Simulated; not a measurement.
# CoSn2: a trial structure relaxed, part 3 of 4

Aim: relax CoSn2 from this start, AlB2 type (P6/mmm, No. 191), and see where it ends.

DFT PBE, scalar-relativistic, plane waves, PAW. The steps go on from the part before.

## 4. Coarse relaxation

Contents of input.yaml:

```yaml
crystal:
  lattice:
    - [5.2137110335, 0.0, 0.0]
    - [-2.6068555167, 4.515206203, 0.0]
    - [0.0, 0.0, 2.7808675141]
  atoms:
    - { symbol: Co, position: [0.0, 0.0, 0.0], spin: 1.8 }
    - { symbol: Sn, position: [0.3333333333, 0.6666666667, 0.5] }
    - { symbol: Sn, position: [0.6666666667, 0.3333333333, 0.5] }
basis:
  ecutwfc: 420
kpoints:
  mp_grid: { grid: [6, 6, 6] }
hamiltonian:
  xc: pbe
scf:
  occupations: { method: gaussian, width: 0.1 }
  lower_state_search: "off"
output:
  forces: true
  stress: true
  eigenvalues: true
  populations: true
magnetization:
  spin_polarized: true
relax:
  adjacent_minimum: "off"
  f_tol: 0.04
  max_steps: 70
  cell: { stress_tol: 0.4 }
```

Run with:

```sh
$ dft run input.yaml --threads 1 --pin off --max-ram 2560MiB --backend cpu --events-out ev --progress --plain --runs-dir out
```

The log of the run:

```text
Warning: RAYON_NUM_THREADS=1 ignored (pool sized by the plan → 1); use --threads N
Engine: dft, x86_64-unknown-linux-gnu
Pseudopotentials: kind: paw
Pseudopotential: Co, paw, valence charge 17, recommended cutoff 420 eV (normal), Co.paw
Pseudopotential: Sn, paw, valence charge 14, recommended cutoff 420 eV (normal), Sn.paw
Functional definition: PBE
  parameter kappa = 0.804
  parameter beta = 0.06672455060314922
  exchange = pbe_x(kappa = kappa, mu = beta*pi^2/3)
  correlation = pbe_c(beta = beta)
Crystal: 3 atoms, lattice volume = 65.464 Å³
Basis set: ecut = 420 eV, 1275 PW (Γ), exchange–correlation on 72×72×40 points (8 copies of the dense FFT grid, shifted against one another)
Bands: 29, of which v1, the nominal top of the filled ones, is band 23 counted from 1 (22 counted from 0)
Symmetry: 24 space group operations
Space group: P6/mmm (ITA 191), of the structure as read, at distance tolerance 4.0e-5 Å
Magnetic group: BNS 191.233 (UNI 1463), of the structure as read, at distance tolerance 4.0e-5 Å
k-points: 28 of 216
Non-local potential: Co, projectors of the file, l = 0: 3, l = 1: 2, l = 2: 3, l = 3: 1
Non-local potential: Sn, projectors of the file, l = 0: 2, l = 1: 2, l = 2: 2, l = 3: 2
PAW form: soft (Blöchl's): semilocal exchange-correlation on the pseudo side does not see the compensation charge
PAW one-centre angular grid: Co, 590 points (default); XC on 64 Gauss nodes
PAW one-centre angular grid: Sn, 590 points (default); XC on 64 Gauss nodes
Initial density: superposition of atomic densities (chi_scale 0.1, normalization cell)
Starting moments: Σ|m| = 1.8 μB on 1 of 3 sites
Initial wavefunctions: pseudopotential atomic-orbital guess
Functional: x = pbe(κ = 0.804, μ = 0.2195149727645171), c = pbe(β = 0.06672455060314922)
SCF iter   1: F=—  HF=-17174.903726 eV  |F-HF|=—  |Δ(HF+E_count)|=         —  Δρ=1.93e-1 (↑4.72e-2 ↓1.93e-1)  dr2=3.83e1  dr2_m=3.34e0  M=0.333 μB ∫|m|=0.414 μB  β_m=0.30  ethr=3.10e-3  ⟨swp⟩=6.5  Hψ=6858  notcnv=0
preconditioner: auto → Kerker (q_TF=auto, 2.563 Å⁻¹)  [metal: Δε(μ)=0.029 eV  Ē_g=16.610 eV  σ=0.100 eV  W_gap=0.16  n_scr=14 (ndim 8)  ℏωp=27.9 eV  f_vac=0.000  D(μ)=1.29/eV (n_scr^D=6)]
spin=Collinear: Kerker preconditioning applied to the charge; magnetization (m = ρ↑ − ρ↓) channel mixes plain (no charge-response kernel on spin).
SCF iter   2: F=—  HF=-17174.594545 eV  |F-HF|=—  |Δ(HF+E_count)|=   3.09e-1  Δρ=2.00e-1 (↑6.96e-2 ↓2.00e-1)  dr2=3.28e1  dr2_m=2.77e0  M=2.675 μB ∫|m|=2.704 μB  β_m=1.00  ethr=3.10e-3  ⟨swp⟩=3.0  Hψ=4037  notcnv=0  defer=80
SCF iter   3: F=—  HF=-17172.042089 eV  |F-HF|=—  |Δ(HF+E_count)|=    2.55e0  Δρ=4.28e-2 (↑4.28e-2 ↓3.93e-2)  dr2=3.44e-1  dr2_m=9.12e-1  M=1.779 μB ∫|m|=1.903 μB  β_m=0.30  ethr=3.10e-3  ⟨swp⟩=2.9  Hψ=3743  notcnv=0  defer=54
SCF iter   4: F=—  HF=-17172.230148 eV  |F-HF|=—  |Δ(HF+E_count)|=   1.88e-1  Δρ=3.90e-2 (↑1.74e-2 ↓3.90e-2)  dr2=4.06e-1  dr2_m=4.60e-1  M=1.750 μB ∫|m|=1.871 μB  β_m=0.30  ethr=7.64e-4  ⟨swp⟩=2.1  Hψ=3604  notcnv=0  defer=62
SCF iter   5: F=—  HF=-17172.328497 eV  |F-HF|=—  |Δ(HF+E_count)|=   9.83e-2  Δρ=1.36e-2 (↑1.36e-2 ↓1.31e-2)  dr2=1.02e-2  dr2_m=9.75e-2  M=1.800 μB ∫|m|=1.965 μB  β_m=1.00  ethr=7.64e-4  ⟨swp⟩=2.0  Hψ=1839  notcnv=0  defer=62
SCF iter   6: F=—  HF=-17172.430310 eV  |F-HF|=—  |Δ(HF+E_count)|=   1.02e-1  Δρ=9.28e-3 (↑2.81e-3 ↓9.28e-3)  dr2=6.99e-2  dr2_m=1.14e-2  M=1.800 μB ∫|m|=2.001 μB  β_m=1.00  ethr=2.27e-5  ⟨swp⟩=2.0  Hψ=3458  notcnv=0  defer=60
SCF iter   7: F=—  HF=-17172.435989 eV  |F-HF|=—  |Δ(HF+E_count)|=   5.68e-3  Δρ=4.67e-3 (↑3.31e-3 ↓4.67e-3)  dr2=2.46e-2  dr2_m=7.01e-4  M=1.795 μB ∫|m|=2.000 μB  β_m=0.30  ethr=2.27e-5  ⟨swp⟩=1.8  Hψ=1831  notcnv=0  defer=59
SCF iter   8: F=—  HF=-17172.444533 eV  |F-HF|=—  |Δ(HF+E_count)|=   8.54e-3  Δρ=1.89e-3 (↑9.63e-4 ↓1.89e-3)  dr2=1.14e-3  dr2_m=9.19e-4  M=1.790 μB ∫|m|=1.986 μB  β_m=0.30  ethr=2.27e-5  ⟨swp⟩=2.0  Hψ=2359  notcnv=0  defer=59
SCF iter   9: F=—  HF=-17172.449114 eV  |F-HF|=—  |Δ(HF+E_count)|=   4.58e-3  Δρ=1.77e-3 (↑5.28e-4 ↓1.77e-3)  dr2=1.20e-3  dr2_m=4.34e-4  M=1.790 μB ∫|m|=1.989 μB  β_m=0.30  ethr=2.54e-6  ⟨swp⟩=2.0  Hψ=2920  notcnv=0  defer=59
SCF iter  10: F=—  HF=-17172.452669 eV  |F-HF|=—  |Δ(HF+E_count)|=   3.56e-3  Δρ=1.96e-3 (↑5.51e-4 ↓1.96e-3)  dr2=9.48e-4  dr2_m=5.31e-4  M=1.791 μB ∫|m|=1.992 μB  β_m=0.30  ethr=2.54e-6  ⟨swp⟩=2.0  Hψ=2510  notcnv=0  defer=59
Mixer restart at iter 10: flushing history
spin-set hold released at iteration 10 (site moments contracting): the magnetisation degrees of freedom join the quasi-Newton model from the next iteration; the mixer history was flushed
SCF iter  11: F=—  HF=-17172.454652 eV  |F-HF|=—  |Δ(HF+E_count)|=   1.98e-3  Δρ=1.78e-3 (↑3.18e-4 ↓1.78e-3)  dr2=5.69e-4  dr2_m=5.24e-4  M=1.793 μB ∫|m|=1.998 μB  β_m=0.65  ethr=2.11e-6  ⟨swp⟩=1.8  Hψ=1732  notcnv=0  defer=59
SCF iter  12: F=—  HF=-17172.457583 eV  |F-HF|=—  |Δ(HF+E_count)|=   2.93e-3  Δρ=1.78e-3 (↑1.10e-3 ↓1.78e-3)  dr2=2.09e-3  dr2_m=3.32e-4  M=1.792 μB ∫|m|=1.997 μB  β_m=0.82  ethr=1.27e-6  ⟨swp⟩=2.0  Hψ=2935  notcnv=0  defer=59
SCF iter  13: F=—  HF=-17172.459929 eV  |F-HF|=—  |Δ(HF+E_count)|=   2.35e-3  Δρ=2.82e-3 (↑9.59e-4 ↓2.82e-3)  dr2=7.78e-3  dr2_m=5.89e-4  M=1.803 μB ∫|m|=2.021 μB  β_m=0.48  ethr=1.27e-6  ⟨swp⟩=2.0  Hψ=3037  notcnv=0  defer=59  recentre
SCF iter  14: F=—  HF=-17172.458842 eV  |F-HF|=—  |Δ(HF+E_count)|=   1.09e-3  Δρ=1.25e-3 (↑6.35e-4 ↓1.25e-3)  dr2=1.06e-3  dr2_m=1.40e-4  M=1.793 μB ∫|m|=2.000 μB  β_m=0.80  ethr=1.27e-6  ⟨swp⟩=2.0  Hψ=2896  notcnv=0  defer=59
SCF iter  15: F=—  HF=-17172.459884 eV  |F-HF|=—  |Δ(HF+E_count)|=   1.04e-3  Δρ=1.04e-3 (↑3.73e-4 ↓1.04e-3)  dr2=9.40e-4  dr2_m=7.23e-5  M=1.795 μB ∫|m|=2.004 μB  β_m=0.90  ethr=1.27e-6  ⟨swp⟩=2.1  Hψ=2820  notcnv=0  defer=59
SCF iter  16: F=—  HF=-17172.459871 eV  |F-HF|=—  |Δ(HF+E_count)|=   1.38e-5  Δρ=1.21e-4 (↑5.56e-5 ↓1.21e-4)  dr2=1.40e-5  dr2_m=6.96e-7  M=1.797 μB ∫|m|=2.007 μB  β_m=0.90  ethr=1.27e-6  ⟨swp⟩=1.9  Hψ=1873  notcnv=0  defer=59
SCF iter  17: F=—  HF=-17172.459873 eV  |F-HF|=—  |Δ(HF+E_count)|=   2.36e-6  Δρ=9.88e-5 (↑5.19e-5 ↓9.88e-5)  dr2=1.25e-5  dr2_m=3.61e-7  M=1.797 μB ∫|m|=2.008 μB  β_m=0.95  ethr=3.12e-8  ⟨swp⟩=2.0  Hψ=2790  notcnv=0  defer=59
SCF iter  18: F=—  HF=-17172.459872 eV  |F-HF|=—  |Δ(HF+E_count)|=   7.71e-7  Δρ=3.46e-5 (↑1.89e-5 ↓3.46e-5)  dr2=1.50e-6  dr2_m=4.19e-8  M=1.797 μB ∫|m|=2.008 μB  β_m=0.55  ethr=2.77e-8  ⟨swp⟩=1.0  Hψ=1565  notcnv=0  defer=59
SCF iter  19: F=—  HF=-17172.459872 eV  |F-HF|=—  |Δ(HF+E_count)|=   1.11e-7  Δρ=8.86e-6 (↑4.54e-6 ↓8.86e-6)  dr2=1.02e-7  dr2_m=3.28e-9  M=1.797 μB ∫|m|=2.007 μB  β_m=0.77  ethr=3.33e-9  ⟨swp⟩=1.1  Hψ=1575  notcnv=0  defer=59
SCF iter  20: F=-17172.459872 eV  HF=-17172.459872 eV  |F-HF|=1.30e-9  |Δ(HF+E_count)|=   7.51e-9  Δρ=1.28e-6 (↑6.77e-7 ↓1.28e-6)  dr2=2.32e-9  dr2_m=1.44e-10  M=1.797 μB ∫|m|=2.007 μB  ethr=2.22e-10  ⟨swp⟩=8.5  Hψ=6151  notcnv=0
SCF 1 converged in 20 iterations: F = -17172.459872 eV  dr2 = 2.32e-9
relax step   1: F+E_penalty+E_count = -17172.45987207 eV  Δ(F+E_penalty+E_count) = +0.000e0 eV  max|allowed force component| = 3.701e-17 eV/Å  Δτ_max = 0.0000 Å  P = +1.247 GPa  Ω = 65.464 Å³  (20 SCF iters, dr2 threshold 1.00e-7 eV, accepted)
[... 21 lines left out ...]
relax step   2: F+E_penalty+E_count = -17172.59857351 eV  Δ(F+E_penalty+E_count) = -1.387e-1 eV  max|allowed force component| = 1.816e-16 eV/Å  Δτ_max = 0.0000 Å  P = +0.161 GPa  Ω = 65.553 Å³  energy of the carried Pulay correction = -2.151e-4 eV  (11 SCF iters, dr2 threshold 3.00e-7 eV, accepted)
[... 13 lines left out ...]
relax step   3: F+E_penalty+E_count = -17172.60114302 eV  Δ(F+E_penalty+E_count) = -2.570e-3 eV  max|allowed force component| = 9.252e-17 eV/Å  Δτ_max = 0.0000 Å  P = +0.051 GPa  Ω = 65.538 Å³  energy of the carried Pulay correction = -2.326e-4 eV  (7 SCF iters, dr2 threshold 3.00e-7 eV, accepted)
[... 13 lines left out ...]
relax step   4: F+E_penalty+E_count = -17172.60168440 eV  Δ(F+E_penalty+E_count) = -5.414e-4 eV  max|allowed force component| = 1.049e-16 eV/Å  Δτ_max = 0.0000 Å  P = +0.064 GPa  Ω = 65.538 Å³  stress off target by 3.65e-1 GPa  SCF on the basis re-selected at this cell (its energy is not comparable with the rows above)  (8 SCF iters)
basis re-selected at this cell: Δ(F+E_penalty+E_count) = -5.414e-4 eV, ΔP = +0.013 GPa vs the last step (what re-selecting the basis moved, of the pressure what is left beyond the Pulay correction that the steps carried, after the strain that the cell walked since its last selection, with what the two solves' SCF thresholds leave and, on support functions, any second-order correction that the steps lacked; it is no measure of the basis error at this ecutwfc). This SCF's stress stands 3.65e-1 GPa from its target on what of the cell is left free (relax.cell.stress_tol is 4.00e-1 GPa) and its largest allowed force component is 1.05e-16 eV/Å (relax.f_tol is 4.00e-2 eV/Å): within both
SCF converged after 8 iterations
Magnetization: 1.8348 μB (23.4174 up, 21.5826 down)
Absolute magnetization: 2.0064 μB (∫|ρ↑−ρ↓|, with the PAW one-centre terms)
Spin contamination: 0.0956 ħ² per cell (⟨S²⟩ above its minimum at these occupations)
Per-site moments (μB) at R_I (Å): [(1.816094721403037, 1.2104469445744255), (0.026255265010880446, 1.209437439959979), (0.026255265010880498, 1.209437439959979)]
Free energy (F): -17172.601684 eV
Harris-Foulkes:  -17172.601684 eV  (|F-HF|=8.11e-10)
Internal energy: -17172.580566 eV  (E = F + TS)
E sigma→0 (E₀):  -17172.591125 eV
Entropy (-TS):   -0.021118 eV (-7.039 meV/atom)
Fermi energy:    12.220195 eV
--- Per-component energies (eV) ---
  E_band       = -475.921489
  E_kinetic    = 821.699382
  E_local      = -5193.369729  (includes V_loc(G=0)·N_el)
  E_nonlocal   = 402.226927
  E_hartree    = 2548.772057
  E_xc         = -920.653806
  E_vxc        = -392.589956  (∫ρ·V_xc dr)
  E_paw        = -9795.207212  (= ΣΔE_a)
  E_vpaw       = -1211.429372  (= ΣTr[D̂ρ^β])
  E_aug_tail   = 0.000091  (compensation charges beyond the density's cutoff)
  E_ewald      = -5036.048275
  E_smearing   = -0.021118  (= −TS)
  E_closure    = 0.000000  (closes the sum)
  Σ components = -17172.601684   (vs F -17172.601684, Δ=0.00e0)
--- Forces (eV/Å), atoms counted from 1 ---
  atom   1  Co     0.00000000    -0.00000000     0.00000000
  atom   2  Sn    -0.00000000    -0.00000000    -0.00000000
  atom   3  Sn     0.00000000     0.00000000     0.00000000
  max |Σ_I F_I| component: 1.85e-17 eV/Å
--- Stress (GPa, compression-positive) ---
       -0.086889      -0.000000       0.000000
       -0.000000      -0.086889       0.000000
        0.000000       0.000000       0.365110
  P = ⅓ Tr σ = 0.0638 GPa (0.638 kbar)
--- Band table (eV; the first three rows and the last of 56) ---
  k-point 0 ↑: bands = ["-83.5178", "-47.0982", "-46.6838", "-46.6838", "-9.7134", "-9.5362", "-9.4448", "-9.4448", "-9.2990", "-9.2990", "-9.2974", "-9.2974", "-9.1988", "-9.1988", "0.7699", "6.9577", "8.4755", "8.4755", "9.4593", "10.1407", "10.1407", "11.4453", "11.4453", "11.4686", "11.4686", "12.4379", "18.2582", "22.2320", "23.8210"]
[... 3 lines left out ...]
--- Relaxed structure (3 steps of the walk, 3 accepted, 1 SCFs on fresh bases) ---
  F+E_penalty+E_count = -17172.60168440 eV   max|allowed force component| = 1.049e-16 eV/Å   (the final SCF, on the basis selected at the relaxed cell)
  cell:  # Å, volume = 65.5379 Å³
    - [5.0783202293011325, -2.8117892451449962e-11, -1.5624403118128977e-29]
    - [-2.539160114626216, 4.397954327141256, 2.443624506641819e-18]
    - [-5.315520868863905e-34, 1.5050023634890627e-18, 2.93441683533194]
  atoms:
    - { symbol: Co, position: [-4.158261676623722e-35, 3.791494012363976e-35, -9.273015376718553e-69] }
    - { symbol: Sn, position: [0.3333333333333333, 0.6666666666666666, 0.5] }
    - { symbol: Sn, position: [0.6666666666666666, 0.3333333333333333, 0.5] }
--- Löwdin populations: 3 sites ---
  site symbol       q [e]    m [muB]
     0     Co     16.4941     1.8095
     1     Sn     14.1462     0.0286
     2     Sn     14.1462     0.0286
  spilling = 0.004747 (of n_electrons = 45.000000)
```

Run time: 16 s. Hardware: 1 thread of Intel Xeon 6975P-C (Granite Rapids), shared host; peak memory 0.47 GiB.

The steps of the relaxation:

```csv
step,E - E(step 1) (eV/cell),largest force component (eV/Å),pressure (GPa),volume (Å³)
1,0.0000,0.0000,1.25,65.46
2,-0.1387,0.0000,0.16,65.55
3,-0.1413,0.0000,0.05,65.54
4,-0.1418,0.0000,0.06,65.54
```

Step 1 is the start. Step 4 repeats the geometry before it on a plane-wave basis chosen anew for that cell, so its energy need not be comparable with the rows above.

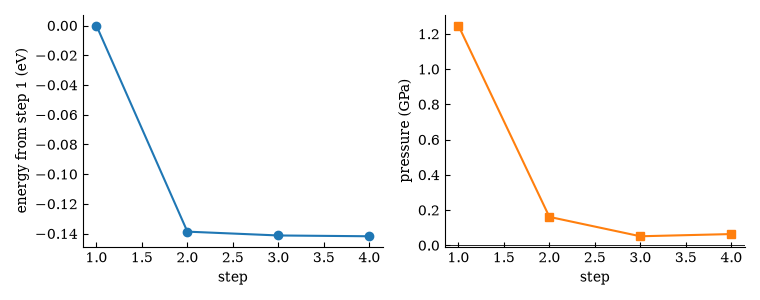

Energy and pressure along the relaxation.

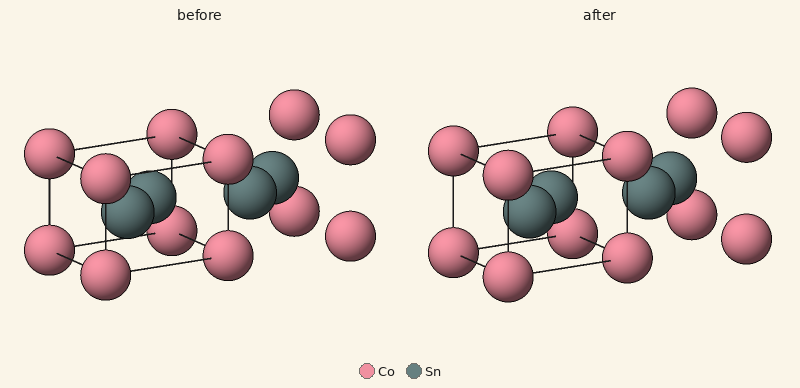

Before and after, at one scale.

|  | before | after | change |
| --- | --- | --- | --- |
| a (Å) | 5.214 | 5.078 | -2.6 % |
| b (Å) | 5.214 | 5.078 | -2.6 % |
| c (Å) | 2.781 | 2.934 | +5.5 % |
| volume (Å³/atom) | 21.82 | 21.85 | +0.1 % |
| shortest distance (Å) | 2.781 | 2.932 | +5.4 % |
| space group (0.01 Å) | P6/mmm | P6/mmm | same |

The run keeps the 24 symmetry operations of the start, so it could not have lowered the symmetry.

Per atom:

```csv
atom,moment in the atom's sphere (μB),Löwdin electrons
Co1,1.82,16.49
Sn2,0.03,14.15
Sn3,0.03,14.15
```

The Löwdin counts miss 0.21 of the 45 electrons, which the atomic orbitals do not span, so they are no charges.

(Continued in part 4 of 4.)
